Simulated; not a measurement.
## W₄CSe₈O: single-point calculation (part 1 of 2)

W₄CSe₈O (slab, 14 atoms in the cell), computed with DFT PBE+D3(BJ), scalar-relativistic, plane waves, PAW, PAW set soft_1, no spin polarisation.

Figures and captions count atoms from 1; the log counts them from 0 in places.

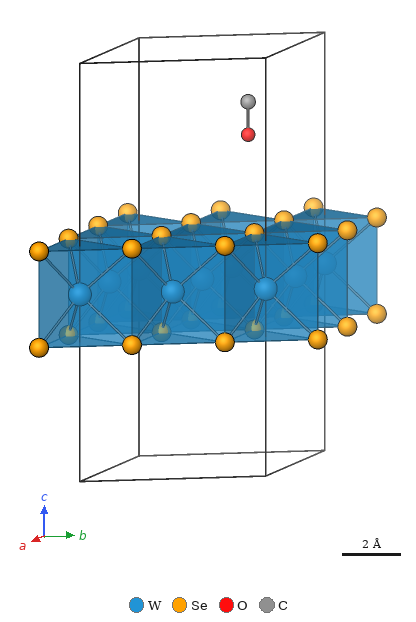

Figure 1. The structure as given in the input (polyhedral view of the cell of the calculation, with the vacuum cut short, seen slightly off an axis; polyhedra are completed across the faces of the cell).

### The input
```yaml
crystal:
  lattice:
    - [6.5715067598, 1.0e-10, 0.0]
    - [-3.28575338, 5.6910917951, 0.0]
    - [0.0, 0.0, 22.518709376]
  atoms:
    - { symbol: W, position: [0.0, 0.0, 0.2524280852] }
    - { symbol: W, position: [0.0, 0.5, 0.2524280852] }
    - { symbol: W, position: [0.5, 0.0, 0.2524280852] }
    - { symbol: W, position: [0.5, 0.5, 0.2524280852] }
    - { symbol: Se, position: [0.1666666667, 0.3333333333, 0.3272260969] }
    - { symbol: Se, position: [0.1666666667, 0.8333333333, 0.3272260969] }
    - { symbol: Se, position: [0.6666666667, 0.3333333333, 0.3272260969] }
    - { symbol: Se, position: [0.6666666667, 0.8333333333, 0.3272260969] }
    - { symbol: Se, position: [0.1666666667, 0.3333333333, 0.1776300734] }
    - { symbol: Se, position: [0.1666666667, 0.8333333333, 0.1776300734] }
    - { symbol: Se, position: [0.6666666667, 0.3333333333, 0.1776300734] }
    - { symbol: Se, position: [0.6666666667, 0.8333333333, 0.1776300734] }
    - { symbol: O, position: [0.25, 0.6666666667, 0.4648894038] }
    - { symbol: C, position: [0.25, 0.6666666667, 0.5159580499] }
basis:
  ecutwfc: 420
kpoints:
  mp_grid: { grid: [6, 6, 1] }
hamiltonian:
  xc: pbe
  pseudopotentials: { kind: paw, paw: { folder: soft_1 } }
  dispersion: d3bj
scf:
  occupations: { method: gaussian, width: 0.05 }
output:
  forces: true
  eigenvalues: true
  write_density: true
  write_potential: true
  elf: true
  volumetric_format: npy
efield:
  axis: 3
  dipole_correction: true
  ramp_width: 0.04
```

Hardware: 2 threads of AMD EPYC (Zen 5), 32 GiB of memory available, shared host.

Launch command:
```bash
dft run input.yaml --threads 2 --pin off --max-ram 6144MiB --backend cpu --events-out ev --progress --plain --runs-dir out
```

### Log
```
Engine: dft, x86_64-unknown-linux-gnu
Pseudopotentials: kind: paw
Pseudopotential: W, paw, valence charge 14, recommended cutoff 420 eV (normal), [file]
Pseudopotential: Se, paw, valence charge 16, recommended cutoff 420 eV (normal), [file]
Pseudopotential: O, paw, valence charge 6, recommended cutoff 420 eV (normal), [file]
Pseudopotential: C, paw, valence charge 4, recommended cutoff 420 eV (normal), [file]
Functional definition: PBE
  parameter kappa = 0.804
  parameter beta = 0.06672455060314922
  exchange = pbe_x(kappa = kappa, mu = beta*pi^2/3)
  correlation = pbe_c(beta = beta)
Crystal: 14 atoms, lattice volume = 842.178 Å³
Basis set: ecut = 420 eV, 16347 PW (Γ), exchange–correlation on 90×90×320 points (8 copies of the dense FFT grid, shifted against one another)
Bands: 117, of which v1, the nominal top of the filled ones, is band 97 counted from 1 (96 counted from 0)
Symmetry: 1 space group operations
Space group: P1 (ITA 1), of the structure as read, at distance tolerance 9.4e-5 Å
k-points: 20 of 36 (time reversal used)
Non-local potential: W, projectors of the file, l = 0: 3, l = 1: 2, l = 2: 2, l = 3: 1
Non-local potential: Se, projectors of the file, l = 0: 2, l = 1: 2, l = 2: 3, l = 3: 1
Non-local potential: O, projectors of the file, l = 0: 2, l = 1: 2, l = 2: 1
Non-local potential: C, projectors of the file, l = 0: 2, l = 1: 2, l = 2: 1
PAW form: soft (Blöchl's): semilocal exchange-correlation on the pseudo side does not see the compensation charge
PAW one-centre angular grid: W, 590 points (default); XC on 64 Gauss nodes
PAW one-centre angular grid: Se, 590 points (default); XC on 64 Gauss nodes
PAW one-centre angular grid: O, 110 points (default); XC on 64 Gauss nodes
PAW one-centre angular grid: C, 110 points (default); XC on 64 Gauss nodes
Initial wavefunctions: pseudopotential atomic-orbital guess
Functional: x = pbe(κ = 0.804, μ = 0.2195149727645171), c = pbe(β = 0.06672455060314922)
SCF iter   1: F=—  HF=-86125.739945 eV  |F-HF|=—  |Δ(HF+E_count)|=         —  Δρ=2.76e-2  dr2=6.75e0  ethr=3.10e-3  p=0.000 e·Å  D=4.68e-6 V/Å  ΔV_dip=-0.00 eV  dr2_dipole=2.15e-3  V_vac-E_F(+/−)=5.62/5.62 eV  ⟨swp⟩=8.4  Hψ=9863  notcnv=0
efield: sawtooth ramp at fractional position 0.8268 (placed from the atoms, in the widest stretch of the axis that holds none; the zero of the levels goes with the place), width 0.0400; the density the first Hamiltonian is built on has a dipole p = 0.000 e·Å; the dipole correction subtracts the counter field D = 4.68e-6 V/Å, which shifts the + side's vacuum level by -0.00 eV against the − side's; the planar-averaged density in the ramp window peaks in size at 9.0e-6 e/Å³
preconditioner: auto → Resta (q_TF=auto, 2.136 Å⁻¹)  ε∞=2.7  [insulator: Δε(μ)=1.594 eV  Ē_g=8.882 eV  σ=0.050 eV  W_gap=1.00  n_scr=134 (ndim 8)  ℏωp=11.4 eV  f_vac=0.648  D(μ)=0.00/eV (n_scr^D=0)  ε∞_Penn≈2.7  vacuum switching on, ρ_ref=5.7e-3 e/Å³]
SCF iter   2: F=—  HF=-86124.162791 eV  |F-HF|=—  |Δ(HF+E_count)|=    1.58e0  Δρ=1.45e-2  dr2=1.37e0  ethr=3.10e-3  p=0.051 e·Å  D=1.09e-2 V/Å  ΔV_dip=-0.25 eV  dr2_dipole=8.21e-3  V_vac-E_F(+/−)=4.52/4.76 eV  ⟨swp⟩=2.2  Hψ=3644  notcnv=0  defer=287
SCF iter   3: F=—  HF=-86123.960058 eV  |F-HF|=—  |Δ(HF+E_count)|=   2.03e-1  Δρ=8.92e-3  dr2=7.13e-1  ethr=7.09e-4  p=-0.085 e·Å  D=-1.83e-2 V/Å  ΔV_dip=0.41 eV  dr2_dipole=1.63e-2  V_vac-E_F(+/−)=4.94/4.52 eV  ⟨swp⟩=2.4  Hψ=3669  notcnv=0  defer=277
SCF iter   4: F=—  HF=-86123.827180 eV  |F-HF|=—  |Δ(HF+E_count)|=   1.33e-1  Δρ=1.84e-3  dr2=4.37e-2  ethr=3.67e-4  p=-0.010 e·Å  D=-2.18e-3 V/Å  ΔV_dip=0.05 eV  dr2_dipole=4.84e-3  V_vac-E_F(+/−)=4.40/4.35 eV  ⟨swp⟩=3.1  Hψ=3533  notcnv=0  defer=285
SCF iter   5: F=—  HF=-86123.834383 eV  |F-HF|=—  |Δ(HF+E_count)|=   7.20e-3  Δρ=1.26e-3  dr2=8.91e-2  ethr=2.25e-5  p=-0.055 e·Å  D=-1.17e-2 V/Å  ΔV_dip=0.26 eV  dr2_dipole=1.89e-2  V_vac-E_F(+/−)=4.47/4.21 eV  ⟨swp⟩=2.3  Hψ=3321  notcnv=0  defer=299
SCF iter   6: F=—  HF=-86123.825800 eV  |F-HF|=—  |Δ(HF+E_count)|=   8.58e-3  Δρ=3.35e-4  dr2=1.52e-3  ethr=2.25e-5  p=-0.019 e·Å  D=-4.06e-3 V/Å  ΔV_dip=0.09 eV  dr2_dipole=1.07e-4  V_vac-E_F(+/−)=4.35/4.26 eV  ⟨swp⟩=2.6  Hψ=3058  notcnv=0  defer=295
SCF iter   7: F=—  HF=-86123.826092 eV  |F-HF|=—  |Δ(HF+E_count)|=   2.92e-4  Δρ=2.69e-4  dr2=1.77e-3  ethr=7.83e-7  p=-0.025 e·Å  D=-5.28e-3 V/Å  ΔV_dip=0.12 eV  dr2_dipole=1.03e-4  V_vac-E_F(+/−)=4.35/4.23 eV  ⟨swp⟩=2.9  Hψ=3646  notcnv=0  defer=288
SCF iter   8: F=—  HF=-86123.825923 eV  |F-HF|=—  |Δ(HF+E_count)|=   1.69e-4  Δρ=5.78e-5  dr2=4.50e-5  ethr=7.83e-7  p=-0.022 e·Å  D=-4.69e-3 V/Å  ΔV_dip=0.11 eV  dr2_dipole=4.23e-7  V_vac-E_F(+/−)=4.34/4.24 eV  ⟨swp⟩=2.0  Hψ=2659  notcnv=0  defer=288
SCF iter   9: F=—  HF=-86123.825684 eV  |F-HF|=—  |Δ(HF+E_count)|=   2.38e-4  Δρ=1.73e-5  dr2=3.19e-6  ethr=2.32e-8  p=-0.021 e·Å  D=-4.61e-3 V/Å  ΔV_dip=0.10 eV  dr2_dipole=8.29e-8  V_vac-E_F(+/−)=4.34/4.23 eV  ⟨swp⟩=2.8  Hψ=2949  notcnv=0  defer=288
SCF iter  10: F=—  HF=-86123.825685 eV  |F-HF|=—  |Δ(HF+E_count)|=   1.19e-6  Δρ=1.52e-5  dr2=6.01e-6  ethr=1.64e-9  p=-0.021 e·Å  D=-4.54e-3 V/Å  ΔV_dip=0.10 eV  dr2_dipole=7.75e-9  V_vac-E_F(+/−)=4.34/4.23 eV  ⟨swp⟩=3.0  Hψ=3271  notcnv=0  defer=288
SCF iter  11: F=—  HF=-86123.825685 eV  |F-HF|=—  |Δ(HF+E_count)|=   4.00e-7  Δρ=7.41e-6  dr2=1.33e-6  ethr=1.64e-9  p=-0.021 e·Å  D=-4.54e-3 V/Å  ΔV_dip=0.10 eV  dr2_dipole=2.91e-9  V_vac-E_F(+/−)=4.34/4.23 eV  ⟨swp⟩=2.0  Hψ=2647  notcnv=0  defer=288
SCF iter  12: F=—  HF=-86123.825685 eV  |F-HF|=—  |Δ(HF+E_count)|=   5.00e-8  Δρ=4.09e-6  dr2=2.36e-7  ethr=6.86e-10  p=-0.021 e·Å  D=-4.54e-3 V/Å  ΔV_dip=0.10 eV  dr2_dipole=7.94e-9  V_vac-E_F(+/−)=4.34/4.23 eV  ⟨swp⟩=2.0  Hψ=2873  notcnv=0  defer=288
SCF iter  13: F=-86123.825685 eV  HF=-86123.825685 eV  |F-HF|=6.85e-9  |Δ(HF+E_count)|=   3.61e-8  Δρ=6.19e-7  dr2=7.30e-9  ethr=5.15e-11  p=-0.021 e·Å  D=-4.53e-3 V/Å  ΔV_dip=0.10 eV  dr2_dipole=4.09e-10  V_vac-E_F(+/−)=4.34/4.23 eV  ⟨swp⟩=18.3  Hψ=18412  notcnv=0
SCF 1 converged in 13 iterations: F = -86123.825685 eV  dr2 = 7.30e-9
  greatest PAW one-centre occupation: 1.000 electrons in one spin orbital (limit 2), on the Se atom at site 5 (counted from 0), in its partial waves of l = 2
```

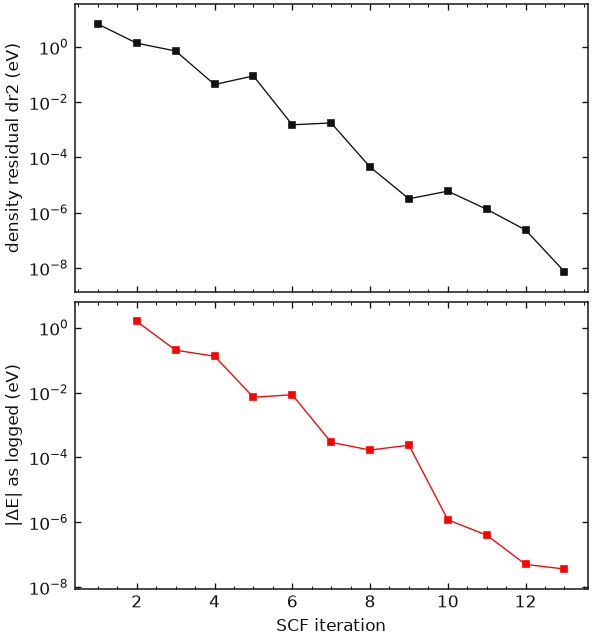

Figure 2. Convergence of the self-consistent field: density residual dr2 and size of the energy change against the SCF iteration. The residual comes down, with one marked jump up, by a factor of about 2, at step 5.

```
WARN: The output density's exchange-correlation potential varies sharply where the density is thin. Do not read a vacuum level from v_tot or v_xc, or from such a field of the output density. On a cell that repeats whose density bears no net charge and no dipole along the vacuum's axis use v_es (v_loc + v_h of the components); under efield.dipole_correction with no amplitude use v_es + v_field, which holds any external_charges[].barrier, or the levels of the report's work_function block, which leave it out; under a non-zero efield.amplitude the vacuum is tilted and has no level; on a cell that repeats and bears such a dipole with no correction it is tilted too, and efield.dipole_correction with no amplitude gives each side of its ramp a level where efield: is served; in a cell that repeats whose density bears a net charge (total_charge, or a fill off its count) it is curved and has none; of a slab under crystal.periodic whose density bears no net charge use v_es, which has a level on each side, short of where the two are joined; of another it falls or rises all the way out and has none; of a slab beside external_charges read slab_vacuum_level instead, which it has where they leave it neutral. The grid or the basis barely resolves most such structure, and the values can differ between equally converged runs; as a rule a tighter scf.convergence.dr2_threshold does not remove it. Where the density itself ripples (under the LDA too) a higher basis.ecutwfc lessens it. The files hold the spikes' plane waves up to the density's cutoff. Files: v_tot_of_output_density and the like, and their columns of v_z.tsv (output.write_potential); v_xc_of_output_density and the like, and their columns of v_comp_z.tsv (output.write_potential_components). Measured: with its Gaussian average of σ = 0.25 Å subtracted twice, the exchange-correlation potential is over 0.1 eV at 3482 of the grid points where the equally averaged density (valence and model cores) is under 1e-3 e/Å³, and 1.01 eV at the most among them, at an averaged density of 1.1e-4 e/Å³. The input density's (outcome.potential() and, of a run that writes arrays, v_tot and v_xc) is over 0.1 eV, so measured, at 3489 points of its own thin density, 1.03 eV at the most. See output.write_potential in the manual, Limitations
SCF converged after 13 iterations
Free energy (F): -86123.825685 eV
Harris-Foulkes:  -86123.825685 eV  (|F-HF|=6.85e-9)
Internal energy: -86123.825685 eV  (E = F + TS)
E sigma→0 (E₀):  -86123.825685 eV
Fermi energy:    1.011049 eV
Dipole field:    D = -0.004513 V/Å  (p = -0.021004 e·Å, saw-weighted, corrected)
Work function:   Φ+ = 4.3356 eV   Φ− = 4.2340 eV
Levels:          The Fermi level and band energies are counted from a zero that moves with the ramp; work functions are not
--- Per-component energies (eV) ---
  E_band       = -5757.467205
  E_kinetic    = 2820.025089
  E_local      = -205802.052382  (includes V_loc(G=0)·N_el)
  E_nonlocal   = -2856.340626
  E_hartree    = 102039.130703
  E_xc         = -1867.850609
  E_vxc        = -1794.521754  (∫ρ·V_xc dr)
  E_paw        = -51612.115169  (= ΣΔE_a)
  E_vpaw       = -2201.199659  (= ΣTr[D̂ρ^β])
  E_aug_tail   = -0.001675  (compensation charges beyond the density's cutoff)
  E_efield     = 0.000047  (sawtooth field / dipole correction)
  E_vefield    = -1.623713  (∫n·V_field dr)
  E_ewald      = 71159.554414
  E_disp       = -4.175479  (pairwise vdW)
  E_smearing   = -0.000000  (= −TS)
  E_closure    = 0.000000  (closes the sum)
  Σ components = -86123.825685   (vs F -86123.825685, Δ=0.00e0)
--- Forces (eV/Å), atoms counted from 1 ---
  atom   1  W      0.00541705    -0.00030089    -0.01174435
  atom   2  W      0.00486852     0.00772494     0.01325326
  atom   3  W     -0.00574967    -0.00600294     0.00651394
  atom   4  W     -0.00490102     0.00109744     0.00526344
  atom   5  Se     0.00612484    -0.01899248    -0.00228345
  atom   6  Se    -0.03307644     0.02747915    -0.04580625
  atom   7  Se    -0.00012390     0.00005022     0.01360237
  atom   8  Se     0.00885700     0.00274628     0.01046250
  atom   9  Se     0.00016594     0.00158096    -0.00256363
  atom  10  Se     0.00088575    -0.00050214    -0.00489184
  atom  11  Se     0.00006969    -0.00004434    -0.00197693
  atom  12  Se    -0.00167735    -0.00126313    -0.00134033
  atom  13  O      0.02120801    -0.01560872     1.57493556
  atom  14  C     -0.00206838     0.00203572    -1.55342619
  max |Σ_I F_I| component: 1.89e-6 eV/Å
--- Band table (eV; the first three rows and the last of 20) ---
```
